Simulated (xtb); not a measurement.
**C3H10AlAs (SMILES C1[CH2][AlH2-][AsH2+]C1): GFN1-xTB**

Wanted: a geometry optimisation of C3H10AlAs. 

The results are computed with xtb 6.7.1.

5 further runs of the same task are left out: 5 set aside as unsound or not needed.

### 1 The system as given

The species is C3H10AlAs (15 atoms), meant as a singlet with charge 0. SMILES: `C1[CH2][AlH2-][AsH2+]C1`. All atoms were displaced at random from a relaxed shape. The run starts from this shape.

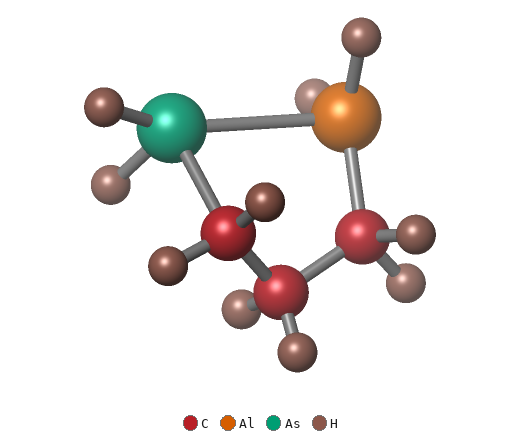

The structure, seen from a chosen angle (carbon red, aluminium orange, arsenic teal, hydrogen brown).

### 2 A structure relaxation at GFN1-xTB

Contents of mol.coord:

```
$coord
     -2.048992242409     -0.882256435804      1.120154057633  c
      0.326847030515     -2.590379879853      1.113804577854  c
      3.048676259598     -1.902311700616     -1.211314445885  al
      0.709403187185      2.663266616480     -2.272773610087  as
     -1.081622541952      1.741363726581      1.145627565793  c
     -3.297515395688     -1.280005990515      2.562128474290  h
     -3.104442077535     -1.133419935028     -0.545941877404  h
     -0.404269109841     -4.660253595940      1.164411443472  h
      1.191642396928     -2.718257646707      3.178802800539  h
      5.406884387779     -0.511208711234     -0.378663320853  h
      2.917170218585     -2.641761533182     -3.950491360791  h
      0.541349842922      5.442826978670     -1.862589657476  h
     -1.622178699901      2.580723379356     -3.784724585139  h
     -2.608029921857      3.199835452306      1.236107652640  h
      0.303981344407      2.194179900564      2.664022506930  h
$end
```

Started as:

```bash
$ xtb mol.coord --opt lax --gfn 1 -P 1 | tee xtb.out
```

The program printed:

```text
* xtb version 6.7.1
   ID    Z sym.   atoms
    1    6 c      1, 2, 5
    2   13 al     3
    3   33 as     4
    4    1 h      6-15

           -------------------------------------------------
          |                Calculation Setup                |
           -------------------------------------------------

          program call               : xtb mol.coord --opt lax --gfn 1 -P 1
          coordinate file            : mol.coord
          omp threads                :                     1

           -------------------------------------------------
          |                 G F N 1 - x T B                 |
           -------------------------------------------------

      * Hamiltonian:
        H0-scaling (s, p, d)           1.850000    2.250000    2.000000
        zeta-weighting                 0.000000
      * Dispersion:
        s8                             2.400000
        a1                             0.630000
        a2                             5.000000
        s9                             0.000000
      * Repulsion:
        kExp                           1.500000
        rExp                           1.000000
      * Coulomb:
        alpha                          2.000000
        third order                    atomic
        anisotropic                    false
      * Halogen bond correction:
        rad-scale                      1.300000
        damping                        0.440000

          ...................................................
          :                      SETUP                      :
          :.................................................:
          :  # basis functions                  52          :
          :  # atomic orbitals                  50          :
          :  # shells                           32          :
          :  # electrons                        30          :
          :  # halogen bonds                     0          :
          :  max. iterations                   250          :
          :  Hamiltonian                  GFN1-xTB          :
          :  restarted?                      false          :
          :  GBSA solvation                  false          :
          :  PC potential                    false          :
          :  electronic temp.          300.0000000     K    :
          :  accuracy                    1.0000000          :
          :  -> integral cutoff          0.2500000E+02      :
          :  -> integral neglect         0.1000000E-07      :
          :  -> SCF convergence          0.1000000E-05 Eh   :
          :  -> wf. convergence          0.2000000E-04 e    :
          :  Broyden damping             0.4000000          :
          :  net charge                          0          :
          :  unpaired electrons                  0          :
          ...................................................

 iter      E             dE          RMSdq      gap      omega  full diag
   1    -15.3303849 -0.153304E+02  0.685E+00    5.14       0.0  T
   2    -15.2069916  0.123393E+00  0.470E+00    3.39       1.0  T
   3    -14.6939233  0.513068E+00  0.488E+00    5.10       1.0  T
[... 7 lines of this table left out ...]
  11    -15.4945374  0.405311E-10  0.937E-05    4.57     275.5  T

   *** convergence criteria satisfied after 11 iterations ***

         #    Occupation            Energy/Eh            Energy/eV
      -------------------------------------------------------------
         1        2.0000           -0.7525418             -20.4777
       ...           ...                  ...                  ...
         9        2.0000           -0.4999268             -13.6037
        10        2.0000           -0.4736942             -12.8899
        11        2.0000           -0.4657641             -12.6741
[... 8 lines of this table left out ...]
        20                         -0.1255980              -3.4177
       ...                                ...                  ...
        50                          1.4596925              39.7203
      -------------------------------------------------------------
                  HL-Gap            0.1678963 Eh            4.5687 eV
             Fermi-level           -0.3230036 Eh           -8.7894 eV

 SCC (total)                   0 d,  0 h,  0 min,  0.017 sec
 SCC setup                      ...        0 min,  0.000 sec (  0.769%)
 Dispersion                     ...        0 min,  0.000 sec (  0.302%)
 classical contributions        ...        0 min,  0.000 sec (  0.124%)
 integral evaluation            ...        0 min,  0.004 sec ( 24.160%)
 iterations                     ...        0 min,  0.005 sec ( 26.606%)
 molecular gradient             ...        0 min,  0.008 sec ( 46.857%)
 printout                       ...        0 min,  0.000 sec (  1.129%)

[... 3 lines left out ...]
         :: total energy             -15.342037683998 Eh    ::
[... 38 lines left out ...]
          :   energy convergence         0.2000000E-04 Eh   :
          :   grad. convergence          0.2500000E-02 Eh/α :
[... 26 lines left out ...]
 * total energy  :   -15.3420377 Eh     change       -0.3127543E-09 Eh
[... 16 lines left out ...]
 * total energy  :   -15.3636365 Eh     change       -0.2159883E-01 Eh
[... 16 lines left out ...]
 * total energy  :   -15.3668734 Eh     change       -0.3236907E-02 Eh
[... 16 lines left out ...]
 * total energy  :   -15.3675177 Eh     change       -0.6442321E-03 Eh
[... 16 lines left out ...]
 * total energy  :   -15.3679752 Eh     change       -0.4575349E-03 Eh
[... 18 lines left out ...]
 * total energy  :   -15.3681726 Eh     change       -0.1974196E-03 Eh
[... 18 lines left out ...]
 * total energy  :   -15.3683361 Eh     change       -0.1634610E-03 Eh
[... 18 lines left out ...]
 * total energy  :   -15.3684635 Eh     change       -0.1274613E-03 Eh
[... 17 lines left out ...]
 * total energy  :   -15.3685394 Eh     change       -0.7591013E-04 Eh
[... 18 lines left out ...]
 * total energy  :   -15.3686037 Eh     change       -0.6422098E-04 Eh
[... 17 lines left out ...]
 * total energy  :   -15.3686579 Eh     change       -0.5422683E-04 Eh
[... 17 lines left out ...]
 * total energy  :   -15.3687210 Eh     change       -0.6306347E-04 Eh
[... 17 lines left out ...]
 * total energy  :   -15.3688075 Eh     change       -0.8657814E-04 Eh
[... 18 lines left out ...]
 * total energy  :   -15.3688727 Eh     change       -0.6512681E-04 Eh
[... 18 lines left out ...]
 * total energy  :   -15.3688989 Eh     change       -0.2628533E-04 Eh
[... 17 lines left out ...]
 * total energy  :   -15.3689093 Eh     change       -0.1035427E-04 Eh
[... 4 lines left out ...]
   *** GEOMETRY OPTIMIZATION CONVERGED AFTER 16 ITERATIONS ***
[... 2 lines left out ...]
 total energy gain   :        -0.0268716 Eh      -16.8622 kcal/mol
[... 15 lines left out ...]
 final structure:
[... 41 lines left out ...]
          |                Final Singlepoint                |
[... 19 lines left out ...]
          :  -> SCF convergence          0.1000000E-05 Eh   :
          :  -> wf. convergence          0.2000000E-04 e    :
[... 10 lines left out ...]
   *** convergence criteria satisfied after 3 iterations ***
[... 16 lines left out ...]
 SCC (total)                   0 d,  0 h,  0 min,  0.015 sec
 SCC setup                      ...        0 min,  0.000 sec (  0.949%)
 Dispersion                     ...        0 min,  0.000 sec (  0.521%)
 classical contributions        ...        0 min,  0.000 sec (  0.116%)
 integral evaluation            ...        0 min,  0.004 sec ( 30.746%)
 iterations                     ...        0 min,  0.001 sec (  9.671%)
 molecular gradient             ...        0 min,  0.008 sec ( 56.962%)
 printout                       ...        0 min,  0.000 sec (  0.961%)

         :::::::::::::::::::::::::::::::::::::::::::::::::::::
         ::                     SUMMARY                     ::
         :::::::::::::::::::::::::::::::::::::::::::::::::::::
         :: total energy             -15.368909295952 Eh    ::
         :: gradient norm              0.001343008901 Eh/a0 ::
         :: HOMO-LUMO gap              4.684907745493 eV    ::
         ::.................................................::
         :: SCC energy               -15.513046094464 Eh    ::
         :: -> electrostatic           0.013355081265 Eh    ::
         :: repulsion energy           0.150433996826 Eh    ::
         :: dispersion energy         -0.006297198314 Eh    ::
         :: halogen bond corr.         0.000000000000 Eh    ::
         :: add. restraining           0.000000000000 Eh    ::
         :: total charge               0.000000000000 e     ::
         :::::::::::::::::::::::::::::::::::::::::::::::::::::

           -------------------------------------------------
          |                Property Printout                |
           -------------------------------------------------

    * Orbital Energies and Occupations

         #    Occupation            Energy/Eh            Energy/eV
      -------------------------------------------------------------
         1        2.0000           -0.7627362             -20.7551
       ...           ...                  ...                  ...
         3        2.0000           -0.6137896             -16.7021
         4        2.0000           -0.5844664             -15.9041
         5        2.0000           -0.5456928             -14.8491
[... 20 lines of this table left out ...]
        26                         -0.0690594              -1.8792
       ...                                ...                  ...
        50                          1.4365717              39.0911
      -------------------------------------------------------------
                  HL-Gap            0.1721672 Eh            4.6849 eV
             Fermi-level           -0.3133023 Eh           -8.5254 eV

  Mulliken/CM5 charges         n(s)   n(p)   n(d)
     1c    -0.02287 -0.12734   1.030  2.993  0.000
     2c    -0.20197 -0.27508   1.049  3.153  0.000
     3al    0.27973  0.06807   1.258  1.260  0.202
[... 11 lines of this table left out ...]
    15h     0.03641  0.09293   0.964  0.000  0.000

Wiberg/Mayer (AO) data.
largest (>0.10) Wiberg bond orders for each atom

 ---------------------------------------------------------------------------
     #   Z sym  total        # sym  WBO       # sym  WBO       # sym  WBO
 ---------------------------------------------------------------------------
     1   6 c    3.995 --     5 c    1.012     2 c    1.003     7 h    0.973
                             6 h    0.970
     2   6 c    3.907 --     1 c    1.003     9 h    0.940     8 h    0.939
                             3 al   0.868
     3  13 al   3.126 --     2 c    0.868    10 h    0.850    11 h    0.839
                             4 as   0.360
     4  33 as   3.288 --     5 c    0.991    13 h    0.951    12 h    0.941
                             3 al   0.360
     5   6 c    3.994 --     1 c    1.012     4 as   0.991    14 h    0.975
                            15 h    0.972
     6   1 h    1.012 --     1 c    0.970
     7   1 h    1.003 --     1 c    0.973
     8   1 h    1.001 --     2 c    0.939
[... 6 lines of this table left out ...]
    15   1 h    1.000 --     5 c    0.972
 ---------------------------------------------------------------------------

Topologies differ in total number of bonds
Writing topology from bond orders to xtbtopo.mol

 dipole moment from electron density (au)
     X       Y       Z
  -1.1036   0.7869   0.5524  total (Debye):    3.720

           -------------------------------------------------
          |                Geometry Summary                 |
           -------------------------------------------------

      molecular mass/u    :      148.0147483
   center of mass at/Å    :        0.3854358       0.4665145      -0.4938079
  moments of inertia/u·Å² :        0.1571734E+03   0.2443902E+03   0.3729355E+03
rotational constants/cm⁻¹ :        0.1072550E+00   0.6897834E-01   0.4520254E-01

 * 13 selected distances

     #   Z          #   Z                                           value/Å
     1   6 c        2   6 c                                       1.5383162
     1   6 c        5   6 c                                       1.5300924
     4  33 as       5   6 c                                       1.9709526 (max)
     1   6 c        6   1 h                                       1.0978340
     1   6 c        7   1 h                                       1.0984886
     2   6 c        8   1 h                                       1.1022730
     2   6 c        9   1 h                                       1.1035956
     3  13 al      10   1 h                                       1.5604767
     3  13 al      11   1 h                                       1.5678083
     4  33 as      12   1 h                                       1.4833113
     4  33 as      13   1 h                                       1.4825274
     5   6 c       14   1 h                                       1.0931121 (min)
     5   6 c       15   1 h                                       1.0943102

 * 5 distinct bonds (by element types)

   Z      Z             #   av. dist./Å        max./Å        min./Å
   1 H    6 C           6     1.0982689     1.1035956     1.0931121
   6 C    6 C           2     1.5342043     1.5383162     1.5300924
   1 H   13 Al          2     1.5641425     1.5678083     1.5604767
   1 H   33 As          2     1.4829193     1.4833113     1.4825274
   6 C   33 As          1     1.9709526     1.9709526     1.9709526

optimized geometry written to: xtbopt.coord

           -------------------------------------------------
          | TOTAL ENERGY              -15.368909295952 Eh   |
          | GRADIENT NORM               0.001343008901 Eh/α |
          | HOMO-LUMO GAP               4.684907745493 eV   |
           -------------------------------------------------

------------------------------------------------------------------------
------------------------------------------------------------------------
 total:
 * wall-time:     0 d,  0 h,  0 min,  0.299 sec
 *  cpu-time:     0 d,  0 h,  0 min,  0.298 sec
 * ratio c/w:     0.994 speedup
 SCF:
 * wall-time:     0 d,  0 h,  0 min,  0.017 sec
 *  cpu-time:     0 d,  0 h,  0 min,  0.017 sec
 * ratio c/w:     0.991 speedup
 ANC optimizer:
 * wall-time:     0 d,  0 h,  0 min,  0.273 sec
 *  cpu-time:     0 d,  0 h,  0 min,  0.272 sec
 * ratio c/w:     0.994 speedup
```

Standard error:

```text
normal termination of xtb
```

Run time: 0.33 s. Hardware: 1 thread of Intel Xeon at 2.70GHz, shared host.

The path in brief:

```
step  energy from the first frame kept (eV)
   0                                 0.0000
   1                                -0.5877
   2                                -0.6758
   3                                -0.6933
   4                                -0.7058
   5                                -0.7112
   6                                -0.7156
   7                                -0.7191
   8                                -0.7211
   9                                -0.7229
  10                                -0.7244
  11                                -0.7261
  12                                -0.7284
  13                                -0.7302
  14                                -0.7309
  15                                -0.7312
```

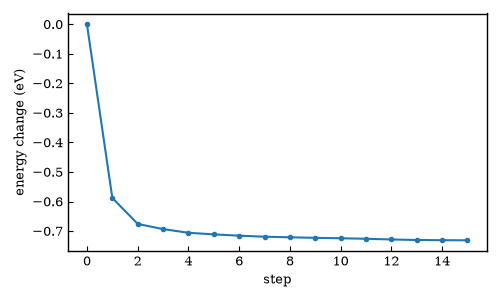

Energy along the run.

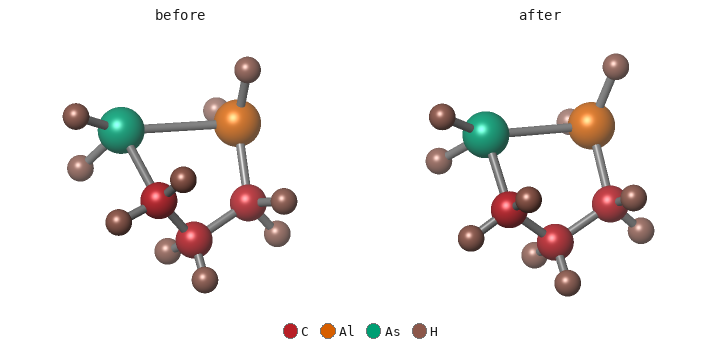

Before and after, at one scale.

After the run. Bond lengths: C1–C2 1.538 Å, C2–Al3 2.004 Å, Al3–As4 2.632 Å, C1–C5 1.530 Å, As4–C5 1.971 Å, C1–H6 1.098 Å, C1–H7 1.098 Å, C2–H8 1.102 Å, C2–H9 1.104 Å, Al3–H10 1.560 Å, Al3–H11 1.568 Å, As4–H12 1.483 Å, As4–H13 1.483 Å, C5–H14 1.093 Å, C5–H15 1.094 Å. Some angles: C1–C2–Al3 113.2°, C2–C1–C5 112.1°, C2–Al3–As4 87.1°, Al3–As4–C5 90.3°, C1–C5–As4 110.5°, C1–C2–H8 107.2°, C1–C2–H9 107.6°, Al3–C2–H8 112.5°, Al3–C2–H9 111.1°, C2–C1–H6 110.4°.

### 3 What came out

Level: GFN1-xTB.

| quantity | value |
| --- | --- |
| total energy at the end | -15.36891 Eh |
| dipole moment | 3.72 D |
| HOMO energy | -10.87 eV |
| LUMO energy | -6.18 eV |
| HOMO–LUMO gap | 4.68 eV |
| dispersion energy | -16.53 kJ/mol |

What this shows: At the final geometry: Bond lengths: C1–C2 1.538 Å, C2–Al3 2.004 Å, Al3–As4 2.632 Å, C1–C5 1.530 Å, As4–C5 1.971 Å, C1–H6 1.098 Å, C1–H7 1.098 Å, C2–H8 1.102 Å, C2–H9 1.104 Å, Al3–H10 1.560 Å, Al3–H11 1.568 Å, As4–H12 1.483 Å, As4–H13 1.483 Å, C5–H14 1.093 Å, C5–H15 1.094 Å. Some angles: C1–C2–Al3 113.2°, C2–C1–C5 112.1°, C2–Al3–As4 87.1°, Al3–As4–C5 90.3°, C1–C5–As4 110.5°, C1–C2–H8 107.2°, C1–C2–H9 107.6°, Al3–C2–H8 112.5°, Al3–C2–H9 111.1°, C2–C1–H6 110.4°. The optimisation took 16 steps and changed the energy by -0.731 eV.
